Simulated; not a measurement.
**Single-point calculation, with input and output: Si**

The run: single-point calculation of Si (slab, 2 atoms in the cell). Method and program: DFT PBE, scalar-relativistic, plane waves, PAW, PAW set soft_1, no spin polarisation.

Figures and captions count atoms from 1; the log counts them from 0 in places.

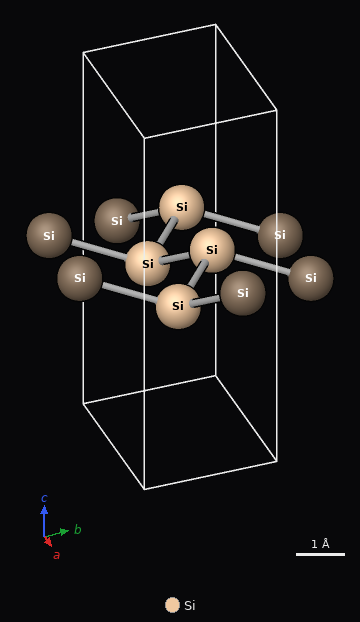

The structure as given in the input (ball-and-stick view of the 2 × 1 repeat of the cell, with the vacuum cut short, seen slightly off an axis; neighbours outside the cell are drawn fainter). An atom can appear more than once, as a periodic image.

### The input
```yaml
crystal:
  lattice:
    - [3.688, 0.0, 0.0]
    - [-1.844, 3.1939016892, 0.0]
    - [0.0, 0.0, 28.0]
  atoms:
    - { symbol: Si, position: [0.3333333333, 0.6666666667, 0.51275] }
    - { symbol: Si, position: [0.6666666667, 0.3333333333, 0.48725] }
  periodic: [true, true, false]
basis:
  ecutwfc: 420
kpoints:
  mp_grid: { grid: [15, 15, 1] }
hamiltonian:
  xc: pbe
  pseudopotentials: { kind: paw, paw: { folder: soft_1 } }
scf:
  occupations: { method: gaussian, width: 0.1 }
output:
  forces: true
  stress: true
  eigenvalues: true
  write_density: true
  write_potential: true
  elf: true
  volumetric_format: npy
```

Hardware: 1 thread of Arm Neoverse V1, 24 GiB of memory available, shared host.

Run as:
```bash
dft run input.yaml --threads 1 --pin off --max-ram 3072MiB --backend cpu --events-out ev --progress --plain --runs-dir out
```

### What the program printed
```
Engine: dft, aarch64-unknown-linux-gnu
Pseudopotentials: kind: paw
Pseudopotential: Si, paw, valence charge 4, recommended cutoff 420 eV (normal), [file]
Functional definition: PBE
  parameter kappa = 0.804
  parameter beta = 0.06672455060314922
  exchange = pbe_x(kappa = kappa, mu = beta*pi^2/3)
  correlation = pbe_c(beta = beta)
Crystal: 2 atoms, lattice volume = 329.815 Å³
Basis set: ecut = 420 eV, 6429 PW (Γ), exchange–correlation on 50×50×384 points (8 copies of the dense FFT grid, shifted against one another)
Bands: 8, of which v1, the nominal top of the filled ones, is band 4 counted from 1 (3 counted from 0)
Symmetry: 12 space group operations
Space group: P-3m1 (ITA 164), of the structure as read, at distance tolerance 6.9e-5 Å
k-points: 27 of 225
Non-local potential: Si, projectors of the file, l = 0: 2, l = 1: 2, l = 2: 1
PAW form: soft (Blöchl's): semilocal exchange-correlation on the pseudo side does not see the compensation charge
PAW one-centre angular grid: Si, 110 points (default); XC on 64 Gauss nodes
Initial density: superposition of atomic densities (neutral atoms: chi_scale 0, normalization atom)
Initial wavefunctions: pseudopotential atomic-orbital guess
Functional: x = pbe(κ = 0.804, μ = 0.2195149727645171), c = pbe(β = 0.06672455060314922)
SCF iter   1: F=—  HF=-1270.695542 eV  |F-HF|=—  |Δ(HF+E_count)|=         —  Δρ=1.72e-2  dr2=1.40e0  ethr=3.10e-3  ⟨swp⟩=12.8  Hψ=3365  notcnv=0
preconditioner: auto → LDOS  [metal: Δε(μ)=0.000 eV  Ē_g=8.954 eV  σ=0.100 eV  W_gap=0.00  n_scr=12 (ndim 8)  ℏωp=5.8 eV  f_vac=0.769  D(μ)=0.20/eV (n_scr^D=2)  β→1.0]
SCF iter   2: F=—  HF=-1270.324214 eV  |F-HF|=—  |Δ(HF+E_count)|=   3.71e-1  Δρ=7.36e-3  dr2=3.86e-1  ethr=3.10e-3  ⟨swp⟩=5.0  Hψ=885  notcnv=0
SCF iter   3: F=—  HF=-1270.174724 eV  |F-HF|=—  |Δ(HF+E_count)|=   1.49e-1  Δρ=7.80e-4  dr2=3.49e-3  ethr=3.10e-3  ⟨swp⟩=4.2  Hψ=794  notcnv=0
SCF iter   4: F=—  HF=-1270.173876 eV  |F-HF|=—  |Δ(HF+E_count)|=   8.47e-4  Δρ=1.25e-4  dr2=5.78e-5  ethr=4.36e-5  ⟨swp⟩=3.3  Hψ=492  notcnv=0
SCF iter   5: F=—  HF=-1270.173871 eV  |F-HF|=—  |Δ(HF+E_count)|=   5.61e-6  Δρ=1.12e-5  dr2=3.21e-7  ethr=7.22e-7  ⟨swp⟩=2.9  Hψ=372  notcnv=0
SCF iter   6: F=-1270.173872 eV  HF=-1270.173872 eV  |F-HF|=6.48e-8  |Δ(HF+E_count)|=   1.19e-6  Δρ=2.21e-6  dr2=1.16e-8  ethr=1.25e-9  ⟨swp⟩=22.6  Hψ=2992  notcnv=0
SCF 1 converged in 6 iterations: F = -1270.173872 eV  dr2 = 1.16e-8
  greatest PAW one-centre occupation: 0.660 electrons in one spin orbital (limit 2), on the Si atom at site 1 (counted from 0), in its partial waves of l = 0
SCF converged after 6 iterations
Free energy (F): -1270.173872 eV
Harris-Foulkes:  -1270.173872 eV  (|F-HF|=6.48e-8)
Internal energy: -1270.172868 eV  (E = F + TS)
E sigma→0 (E₀):  -1270.173370 eV
Entropy (-TS):   -0.001004 eV (-0.502 meV/atom)
Fermi energy:    -4.505774 eV
--- Per-component energies (eV) ---
  E_band       = -73.088621
  E_kinetic    = 80.090834
  E_local      = -3092.072925  (includes V_loc(G=0)·N_el)
  E_nonlocal   = 46.817288
  E_hartree    = 1494.493996
  E_xc         = -112.002934
  E_vxc        = -94.043144  (∫ρ·V_xc dr)
  E_paw        = -1022.873085  (= ΣΔE_a)
  E_vpaw       = -2.868919  (= ΣTr[D̂ρ^β])
  E_aug_tail   = 0.000078  (compensation charges beyond the density's cutoff)
  E_ewald      = 1335.373879
  E_smearing   = -0.001004  (= −TS)
  E_closure    = -0.000000  (closes the sum)
  Σ components = -1270.173872   (vs F -1270.173872, Δ=0.00e0)
--- Forces (eV/Å), atoms counted from 1 ---
  atom   1  Si     0.00000000     0.00000000    -0.32973476
  atom   2  Si    -0.00000000     0.00000000     0.32973476
  max |Σ_I F_I| component: 0.00e0 eV/Å
--- 2D stress c σ (N/m, compression-positive) ---
        3.698803       0.000000       0.000000
       -0.000000       3.698803       0.000000
        0.000000       0.000000       0.000000
  P = ½ c Tr σ = 3.6988 N/m
--- Band table (eV; the first three rows and the last of 27) ---
  k-point 0: bands = ["-15.5875", "-8.0476", "-4.7598", "-4.7598", "-2.6340", "-0.8782", "-0.6915", "-0.6915"]
  k-point 1: bands = ["-15.5295", "-7.9998", "-5.1990", "-4.8800", "-2.5943", "-0.8820 (-0.8820°)", "-0.4686", "-0.3906"]
  k-point 2: bands = ["-15.3561", "-7.8721", "-6.1410", "-5.1723", "-2.4883", "-1.2403 (-1.2403°)", "-0.0428", "0.1249"]
  k-point 26: bands = ["-11.9183", "-11.9183", "-8.7132", "-4.5058", "-4.5058", "-0.7499", "2.1425", "2.2621"]
  ° read free of the cell's end (the report's vacuum.weakly_bound_levels)
```

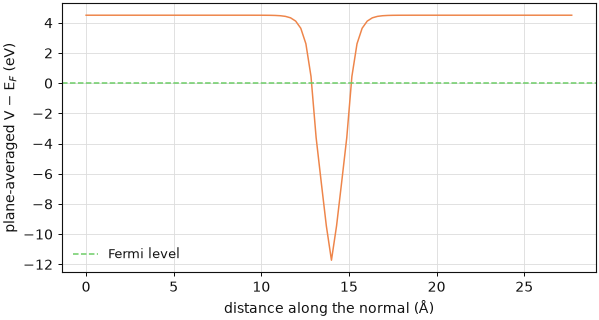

Plane average of the electrostatic potential energy of an electron across the cell, from the Fermi level. The vacuum level lies 4.51 eV above the Fermi level.

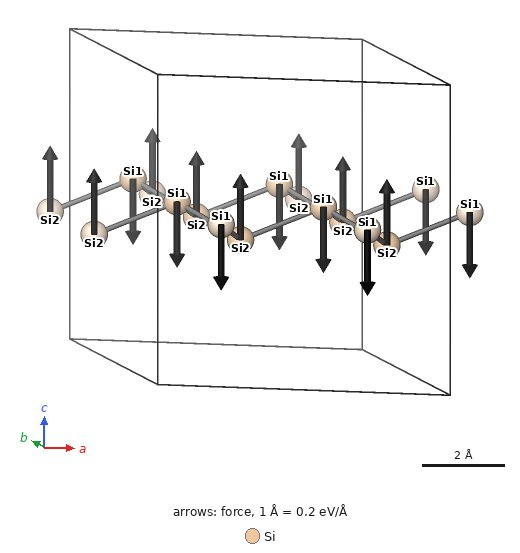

Forces on the atoms as black arrows (ball-and-stick view of the 2 × 2 repeat of the cell, with the vacuum cut short, seen slightly off an axis; neighbours outside the cell are drawn fainter; atoms are numbered from 1 in the order of the input). The largest act on Si1, Si2 (0.33 eV/Å). The geometry is not a stationary point of this energy.

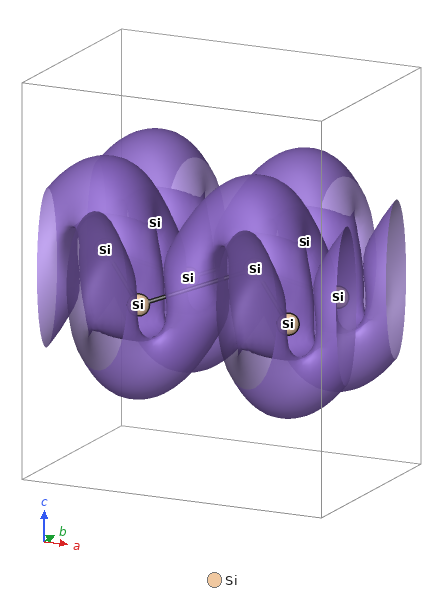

Isosurface of the electron localisation function at 0.7 (purple), seen slightly off an axis. Core shells and regions of very low density are left out. Sticks mark near contacts. Values along the shortest contacts: Si–Si (2.25 Å): the ELF peaks at about 0.95 between the atoms, which marks localised, shared-pair bonding. In a PAW calculation such maps are meaningful between the atoms, not at the nuclei.

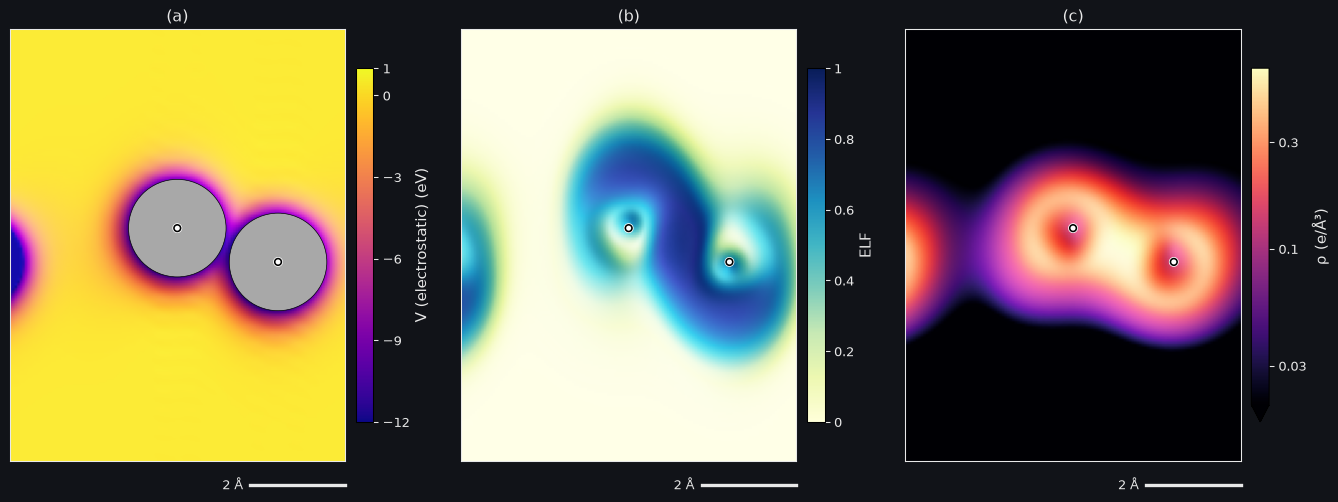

(a) electrostatic potential energy of an electron; (b) ELF; (c) valence electron density on the (110) plane of the calculation cell, a cut from vacuum to vacuum. Circles mark the nuclei in the plane (Si). Grey discs, where drawn, cover atomic cores. The density dies away to nearly zero in the vacuum.

### Summary

```csv
quantity,value
outcome,converged
electrons treated,8
free energy,−1270.1739 eV
"work function, top face",4.51 eV
"work function, bottom face",4.51 eV
Fermi energy,−4.506 eV
gap on the k-point mesh,none (metallic)
work function (upper face),4.51 eV
largest force (length of the vector),0.330 eV/Å
wall time,8 s
peak memory,0.45 GiB
```
